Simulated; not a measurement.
**Run report: Ge, geometry relaxation**

Ge (2 atoms in the cell), computed with DFT, PBEsol, plane waves, PAW, no spin polarisation.

The structure was built on a prototype by a generator; it need not be a known phase. Figures and captions count atoms from 1; the log counts them from 0 in places.

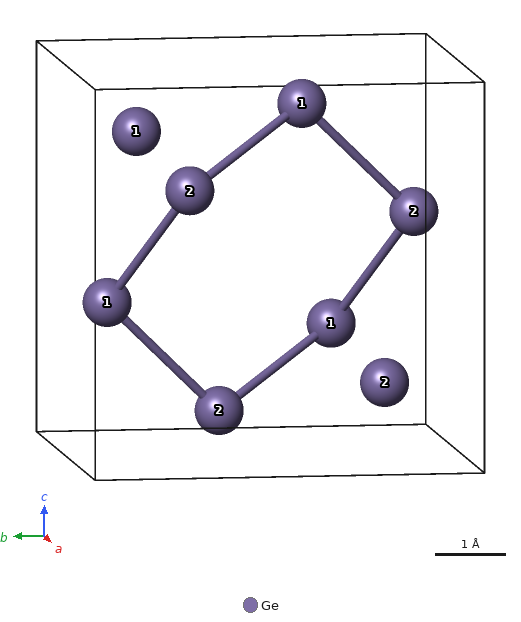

*The input geometry (ball-and-stick view of the cell 4 times as large as that of the calculation, set on its symmetry axes, seen at an oblique angle; atoms are numbered from 1 in the order of the input).*

Near neighbours in the crystal (not all of them lie inside the picture): Ge has 4 Ge at 2.45 Å.

Input file:
```yaml
crystal:
  lattice:
    - [0.0, 2.8285347457, 2.8285347457]
    - [2.8285347457, 0.0, 2.8285347457]
    - [2.8285347457, 2.8285347457, 0.0]
  atoms:
    - { symbol: Ge, position: [-0.125, -0.125, -0.125] }
    - { symbol: Ge, position: [0.125, 0.125, 0.125] }
kpoints:
  mp_grid: { grid: [10, 10, 10] }
scf:
  occupations: { method: fermi_dirac, width: 0.02 }
  convergence: { dr2_threshold: 1.0e-09 }
hamiltonian:
  xc: pbesol
  pseudopotentials: { kind: paw }
output:
  forces: true
  stress: true
relax:
  f_tol: 0.005
  max_steps: 40
  cell: {}
basis:
  xc_grid: 4
```

Command:
```bash
dft run input.yaml --threads 2 --pin off --max-ram 4096MiB --backend cpu --events-out ev --progress --plain --runs-dir out
```

What the program printed:
```
Warning: relax.cell: scf.convergence.dr2_threshold = 1e-9 eV is looser than the 2e-10 eV advised for a relaxation that steers and ends on the stress (1e-10 eV for each atom of the cell: 2). What an SCF threshold leaves in a stress goes as its square root, and in the free energy as the threshold itself, and one threshold admits the most on a small cell: of the crystals measured, under no hybrid functional and no lock of the moments, on runs that ended without the residual-converged pass, on stresses that held no estimate of that error, the worst erred by over 100 MPa in a component at 1e-7 eV an atom and by under 5 at 1e-10. Set scf.convergence.dr2_threshold to 2e-10 eV or tighter. The threshold is an SCF's pass mark: one that does not reach it within its budget of iterations ends unconverged, or closes short of it on a stop that the run arms, and scf.convergence.dr2_threshold's page says what that costs each kind of run
Engine: dft, x86_64-unknown-linux-gnu
Pseudopotentials: kind: paw
Pseudopotential: Ge, paw, valence charge 14, recommended cutoff 420 eV (normal), Ge.paw
Functional definition: PBEsol
  exchange = pbesol_x
  correlation = pbesol_c
Crystal: 2 atoms, lattice volume = 45.260 Å³
Basis set: ecut = 420 eV, 893 PW (Γ), exchange–correlation on 108×108×108 points (64 copies of the dense FFT grid, shifted against one another)
Bands: 18, of which v1, the nominal top of the filled ones, is band 14 counted from 1 (13 counted from 0)
Symmetry: 48 space group operations
Space group: Fd-3m (ITA 227), of the structure as read, at distance tolerance 3.6e-5 Å
k-points: 47 of 1000
Non-local potential: Ge, projectors of the file, l = 0: 2, l = 1: 2, l = 2: 3, l = 3: 1
PAW form: soft (Blöchl's): semilocal exchange-correlation on the pseudo side does not see the compensation charge
PAW frozen core: Ge, regenerated for the run's functional, and the local potential with it (the file was generated under x = pbe(κ = 0.804, μ = 0.2195149727645171), c = pbe(β = 0.06672455060314922))
PAW one-centre angular grid: Ge, 590 points (default); XC on 64 Gauss nodes
Initial density: superposition of atomic densities (neutral atoms: chi_scale 0, normalization atom), corrected by the library's trained network
Initial wavefunctions: pseudopotential atomic-orbital guess
Functional: x = pbesol(κ = 0.804, μ = 0.12345679012345678), c = pbesol(β = 0.046)
SCF iter   1: F=—  HF=-8506.990871 eV  |F-HF|=—  |Δ(HF+E_count)|=         —  Δρ=2.58e-3  dr2=3.55e-3  ethr=1.77e-3  ⟨swp⟩=6.0  Hψ=3934  notcnv=0
preconditioner: auto → none  [insulator: Δε(μ)=0.114 eV  Ē_g=23.359 eV  σ=0.020 eV  W_gap=0.72  n_scr=14 (ndim 8)  ℏωp=29.2 eV  f_vac=0.075  D(μ)=0.08/eV (n_scr^D=0)  ε∞_Penn≈2.6]
SCF iter   2: F=—  HF=-8506.989615 eV  |F-HF|=—  |Δ(HF+E_count)|=   1.26e-3  Δρ=1.17e-3  dr2=4.69e-4  ethr=1.27e-5  ⟨swp⟩=2.0  Hψ=1597  notcnv=0
SCF iter   3: F=—  HF=-8506.989742 eV  |F-HF|=—  |Δ(HF+E_count)|=   1.26e-4  Δρ=2.47e-4  dr2=2.23e-5  ethr=1.67e-6  ⟨swp⟩=2.0  Hψ=1538  notcnv=0
SCF iter   4: F=—  HF=-8506.989739 eV  |F-HF|=—  |Δ(HF+E_count)|=   2.67e-6  Δρ=1.52e-4  dr2=5.63e-6  ethr=7.97e-8  ⟨swp⟩=2.0  Hψ=1507  notcnv=0
SCF iter   5: F=—  HF=-8506.989734 eV  |F-HF|=—  |Δ(HF+E_count)|=   4.79e-6  Δρ=1.35e-5  dr2=4.31e-8  ethr=2.01e-8  ⟨swp⟩=2.0  Hψ=1505  notcnv=0
SCF iter   6: F=—  HF=-8506.989734 eV  |F-HF|=—  |Δ(HF+E_count)|=   4.36e-7  Δρ=9.47e-7  dr2=1.82e-10  ethr=3.57e-12  ⟨swp⟩=3.0  Hψ=3831  notcnv=0
SCF iter   7: F=-8506.989734 eV  HF=-8506.989734 eV  |F-HF|=4.73e-11  |Δ(HF+E_count)|=  1.26e-10  Δρ=3.36e-7  dr2=2.12e-11  ethr=1.00e-12  ⟨swp⟩=1.6  Hψ=2568  notcnv=0
SCF 1 converged in 7 iterations: F = -8506.989734 eV  dr2 = 2.12e-11
  greatest PAW one-centre occupation: 0.998 electrons in one spin orbital (limit 2), on the Ge atom at site 1 (counted from 0), in its partial waves of l = 2
relax step   1: F+E_penalty+E_count = -8506.98973366 eV  Δ(F+E_penalty+E_count) = +0.000e0 eV  max|allowed force component| = 1.041e-17 eV/Å  Δτ_max = 0.0000 Å  P = +0.673 GPa  Ω = 45.260 Å³  (7 SCF iters, accepted)
Crystal: 2 atoms, lattice volume = 45.620 Å³
Initial density: handed on by an earlier stage of this run
Initial wavefunctions: those handed on with the density
iter 1 solved again at ethr=3.25e-7 eV; its pass at ethr=3.10e-3 eV (dr2=9.11e-5 eV) is discarded
SCF iter   1: F=—  HF=-8506.990585 eV  |F-HF|=—  |Δ(HF+E_count)|=         —  Δρ=3.57e-4  dr2=6.82e-5  ethr=3.25e-7  ⟨swp⟩=2.0  Hψ=4654  notcnv=0
preconditioner: auto → none  [insulator: Δε(μ)=0.093 eV  Ē_g=23.374 eV  σ=0.020 eV  W_gap=0.63  n_scr=14 (ndim 8)  ℏωp=29.1 eV  f_vac=0.061  D(μ)=0.08/eV (n_scr^D=0)  ε∞_Penn≈2.5]
SCF iter   2: F=—  HF=-8506.990580 eV  |F-HF|=—  |Δ(HF+E_count)|=   4.19e-6  Δρ=1.63e-4  dr2=1.23e-5  ethr=2.44e-7  ⟨swp⟩=1.0  Hψ=846  notcnv=0
SCF iter   3: F=—  HF=-8506.990583 eV  |F-HF|=—  |Δ(HF+E_count)|=   2.27e-6  Δρ=3.07e-5  dr2=1.39e-7  ethr=4.41e-8  ⟨swp⟩=2.0  Hψ=1035  notcnv=0
SCF iter   4: F=—  HF=-8506.990584 eV  |F-HF|=—  |Δ(HF+E_count)|=   7.86e-7  Δρ=9.51e-6  dr2=2.36e-8  ethr=4.97e-10  ⟨swp⟩=2.0  Hψ=1505  notcnv=0
SCF iter   5: F=-8506.990584 eV  HF=-8506.990584 eV  |F-HF|=5.48e-10  |Δ(HF+E_count)|=   1.37e-8  Δρ=1.59e-6  dr2=8.79e-10  ethr=3.57e-12  ⟨swp⟩=2.8  Hψ=3293  notcnv=0
SCF 2 converged in 5 iterations: F = -8506.990584 eV  dr2 = 8.79e-10
relax step   2: F+E_penalty+E_count = -8506.99058354 eV  Δ(F+E_penalty+E_count) = -8.499e-4 eV  max|allowed force component| = 5.089e-17 eV/Å  Δτ_max = 0.0000 Å  P = +0.129 GPa  Ω = 45.620 Å³  energy of the carried Pulay correction = -5.214e-5 eV  (5 SCF iters, accepted)
Crystal: 2 atoms, lattice volume = 45.707 Å³
iter 1 solved again at ethr=1.81e-8 eV; its pass at ethr=3.10e-3 eV (dr2=5.06e-6 eV) is discarded
SCF iter   1: F=—  HF=-8506.990608 eV  |F-HF|=—  |Δ(HF+E_count)|=         —  Δρ=8.49e-5  dr2=3.93e-6  ethr=1.81e-8  ⟨swp⟩=2.0  Hψ=4649  notcnv=0
preconditioner: auto → none  [insulator: Δε(μ)=0.088 eV  Ē_g=23.367 eV  σ=0.020 eV  W_gap=0.62  n_scr=14 (ndim 8)  ℏωp=29.1 eV  f_vac=0.059  D(μ)=0.08/eV (n_scr^D=0)  ε∞_Penn≈2.5]
SCF iter   2: F=—  HF=-8506.990606 eV  |F-HF|=—  |Δ(HF+E_count)|=   1.68e-6  Δρ=3.87e-5  dr2=7.11e-7  ethr=1.40e-8  ⟨swp⟩=1.0  Hψ=846  notcnv=0
SCF iter   3: F=—  HF=-8506.990606 eV  |F-HF|=—  |Δ(HF+E_count)|=   3.83e-7  Δρ=7.35e-6  dr2=8.03e-9  ethr=2.54e-9  ⟨swp⟩=2.0  Hψ=1035  notcnv=0
SCF iter   4: F=—  HF=-8506.990606 eV  |F-HF|=—  |Δ(HF+E_count)|=   2.59e-9  Δρ=2.28e-6  dr2=1.38e-9  ethr=3.57e-12  ⟨swp⟩=4.0  Hψ=3015  notcnv=0
SCF iter   5: F=-8506.990606 eV  HF=-8506.990606 eV  |F-HF|=3.46e-11  |Δ(HF+E_count)|=  8.08e-10  Δρ=3.93e-7  dr2=5.49e-11  ethr=3.57e-12  ⟨swp⟩=4.0  Hψ=2528  notcnv=0
SCF 3 converged in 5 iterations: F = -8506.990606 eV  dr2 = 5.49e-11
relax step   3: F+E_penalty+E_count = -8506.99060607 eV  Δ(F+E_penalty+E_count) = -2.252e-5 eV  max|allowed force component| = 9.830e-18 eV/Å  Δτ_max = 0.0000 Å  P = +0.000 GPa  Ω = 45.707 Å³  energy of the carried Pulay correction = -6.459e-5 eV  (5 SCF iters, accepted)
Initial wavefunctions: pseudopotential atomic-orbital guess (no wavefunctions were taken with the density)
iter 1 solved again at ethr=2.70e-7 eV; its pass at ethr=3.10e-3 eV (dr2=7.55e-5 eV) is discarded
SCF iter   1: F=—  HF=-8506.990666 eV  |F-HF|=—  |Δ(HF+E_count)|=         —  Δρ=4.75e-6  dr2=1.56e-9  ethr=2.70e-7  ⟨swp⟩=3.0  Hψ=5959  notcnv=0
eigensolver tolerance schedule: the retry pair's looser diagonalisation over-reported the residual by 48494.09 of it (diagonalisation noise at an unbounded share of the residual, at the tolerance the schedule requests for it); recorded, not acted on — ethr = c·dr2/N_el stays at c = 1.0e-1
SCF iter   2: F=—  HF=-8506.990666 eV  |F-HF|=—  |Δ(HF+E_count)|=   3.68e-7  Δρ=4.34e-6  dr2=3.76e-9  ethr=5.56e-12  ⟨swp⟩=3.0  Hψ=2031  notcnv=0
SCF iter   3: F=-8506.990666 eV  HF=-8506.990666 eV  |F-HF|=2.69e-10  |Δ(HF+E_count)|=  7.57e-10  Δρ=1.39e-6  dr2=2.38e-10  ethr=3.57e-12  ⟨swp⟩=2.0  Hψ=3198  notcnv=0
SCF 4 converged in 3 iterations: F = -8506.990666 eV  dr2 = 2.38e-10
relax step   4: F+E_penalty+E_count = -8506.99066645 eV  Δ(F+E_penalty+E_count) = -6.039e-5 eV  max|allowed force component| = 4.684e-17 eV/Å  Δτ_max = 0.0000 Å  P = +0.001 GPa  Ω = 45.707 Å³  stress off target by 7.69e-4 GPa  SCF on the basis re-selected at this cell (its energy is not comparable with the rows above)  (3 SCF iters)
```

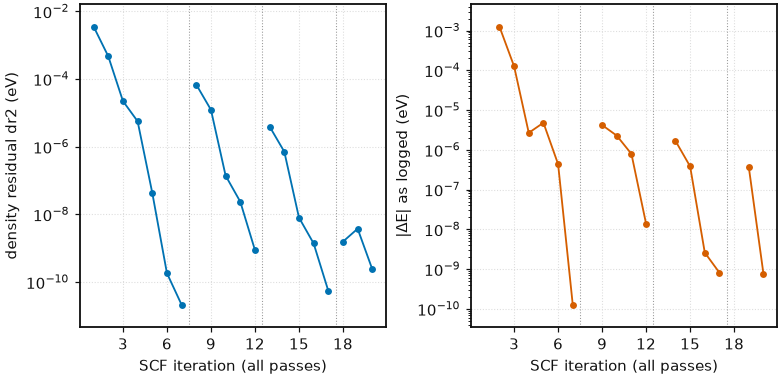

*Convergence of the self-consistent field: density residual dr2 and size of the energy change against the SCF iteration. The dotted lines part the SCF passes of the relaxation: geometry steps, rejected trials and re-solves on a re-selected basis.*

The passes take 7, 5, 5 and 3 iterations.

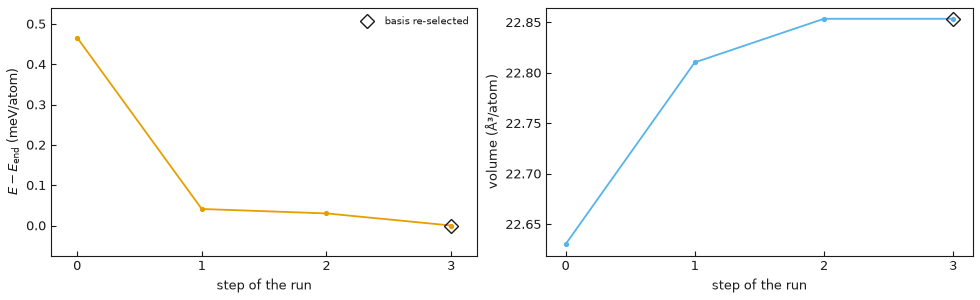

*Progress of the relaxation, step by step (the first geometry is step 0 here and step 1 in the log).*

No atom moves by more than 0.005 Å relative to the cell. The volume changes by +1.0 %, with a = b = c 5.657 → 5.676 Å (+0.3 %). Distances before and after: Ge1–Ge2 2.450 → 2.458 Å. The space group stays Fd-3m (No. 227). The energy falls by 0.4 meV per atom in 2 geometry steps. All forces vanish by symmetry, so only the cell relaxes. Pressure: 0.67 GPa at the start and 0.00 GPa at the end. A last SCF at the same geometry on a re-selected plane-wave basis shifts the energy by next to nothing (0.0 meV per atom). (Atoms are counted from 1 in the order of the input.)

```
basis re-selected at this cell: Δ(F+E_penalty+E_count) = -6.039e-5 eV, ΔP = +0.000 GPa vs the last step (what re-selecting the basis moved, of the pressure what is left beyond the Pulay correction that the steps carried, after the strain that the cell walked since its last selection, with what the two solves' SCF thresholds leave and, on support functions, any second-order correction that the steps lacked; it is no measure of the basis error at this ecutwfc). This SCF's stress stands 7.69e-4 GPa from its target on what of the cell is left free (relax.cell.stress_tol is 5.00e-2 GPa) and its largest allowed force component is 4.68e-17 eV/Å (relax.f_tol is 5.00e-3 eV/Å): within both
SCF converged after 3 iterations
Free energy (F): -8506.990666 eV
Harris-Foulkes:  -8506.990666 eV  (|F-HF|=2.69e-10)
Internal energy: -8506.990569 eV  (E = F + TS)
E sigma→0 (E₀):  -8506.990618 eV
Entropy (-TS):   -0.000097 eV (-0.049 meV/atom)
Fermi energy:    8.328783 eV
--- Per-component energies (eV) ---
  E_band       = -305.462871
  E_kinetic    = 222.997582
  E_local      = -4957.803815  (includes V_loc(G=0)·N_el)
  E_nonlocal   = 840.263651
  E_hartree    = 2172.531678
  E_xc         = -149.890406
  E_vxc        = -129.403141  (∫ρ·V_xc dr)
  E_paw        = -3958.223374  (= ΣΔE_a)
  E_vpaw       = -626.580455  (= ΣTr[D̂ρ^β])
  E_aug_tail   = 0.000812  (compensation charges beyond the density's cutoff)
  E_ewald      = -2678.702569
  E_core_change = 1.835872  (= ΣΔE_core)
  E_smearing   = -0.000097  (= −TS)
  E_closure    = 0.000000  (closes the sum)
  Σ components = -8506.990666   (vs F -8506.990666, Δ=0.00e0)
--- Forces (eV/Å), atoms counted from 1 ---
  atom   1  Ge     0.00000000     0.00000000    -0.00000000
  atom   2  Ge     0.00000000     0.00000000     0.00000000
  max |Σ_I F_I| component: 4.63e-17 eV/Å
--- Stress (GPa, compression-positive) ---
        0.000769      -0.000000      -0.000000
       -0.000000       0.000769      -0.000000
       -0.000000      -0.000000       0.000769
  P = ⅓ Tr σ = 0.0008 GPa (0.008 kbar)
--- Relaxed structure (3 steps of the walk, 3 accepted, 1 SCFs on fresh bases) ---
  F+E_penalty+E_count = -8506.99066645 eV   max|allowed force component| = 4.684e-17 eV/Å   (the final SCF, on the basis selected at the relaxed cell)
  cell:  # Å, volume = 45.7069 Å³
    - [-9.68120686250162e-34, 2.837814967792223, 2.837814967792223]
    - [2.837814967792223, -6.878752244409045e-34, 2.837814967792223]
    - [2.837814967792223, 2.837814967792223, -2.802454618092574e-34]
  atoms:
    - { symbol: Ge, position: [-0.125, -0.125, -0.125] }
    - { symbol: Ge, position: [0.125, 0.125, 0.125] }
```

Trajectory as extended XYZ (Å, eV, eV/Å), 4 frames, from step=1 to step=4:
```
2
Lattice="0.0000 2.8285 2.8285 2.8285 0.0000 2.8285 2.8285 2.8285 0.0000" Properties=species:S:1:pos:R:3:forces:R:3 step=1 energy=-8506.98973 pressure_GPa=0.67
Ge   -0.7071   -0.7071   -0.7071    0.0000   0.0000   0.0000
Ge    0.7071    0.7071    0.7071    0.0000   0.0000   0.0000
2
Lattice="0.0000 2.8360 2.8360 2.8360 0.0000 2.8360 2.8360 2.8360 0.0000" Properties=species:S:1:pos:R:3:forces:R:3 step=2 energy=-8506.99058 pressure_GPa=0.13
Ge   -0.7090   -0.7090   -0.7090    0.0000   0.0000   0.0000
Ge    0.7090    0.7090    0.7090    0.0000   0.0000   0.0000
2
Lattice="0.0000 2.8378 2.8378 2.8378 0.0000 2.8378 2.8378 2.8378 0.0000" Properties=species:S:1:pos:R:3:forces:R:3 step=3 energy=-8506.99061 pressure_GPa=0.00
Ge   -0.7095   -0.7095   -0.7095    0.0000   0.0000   0.0000
Ge    0.7095    0.7095    0.7095    0.0000   0.0000   0.0000
2
Lattice="0.0000 2.8378 2.8378 2.8378 0.0000 2.8378 2.8378 2.8378 0.0000" Properties=species:S:1:pos:R:3:forces:R:3 step=4 energy=-8506.99067 pressure_GPa=0.00
Ge   -0.7095   -0.7095   -0.7095    0.0000   0.0000   0.0000
Ge    0.7095    0.7095    0.7095    0.0000   0.0000   0.0000
```

Results in brief:

- outcome: converged
- space group (tolerance 0.01 Å): Fd-3m (227)
- electrons treated: 28
- free energy: −8506.9907 eV
- Fermi energy: 8.329 eV
- pressure: 0.00 GPa
- final volume: 45.71 Å³
- largest force (length of the vector) at the end: under 0.001 eV/Å
- final cell: a = 4.013 Å, b = 4.013 Å, c = 4.013 Å, α = 60.00°, β = 60.00°, γ = 60.00°
- hardware: 2 threads of Intel Xeon @ 2.50GHz (Skylake/Cascade Lake), 32 GiB of memory available, shared host
- wall time: 6.2 s (CPU time 12 s)
- peak memory: 0.45 GiB

Remarks:

Settings chosen away from the usual ones: basis.xc_grid = 4, scf.convergence.dr2_threshold = 1e-09. Warnings of the run: the SCF threshold is looser than advised for the printed stress.
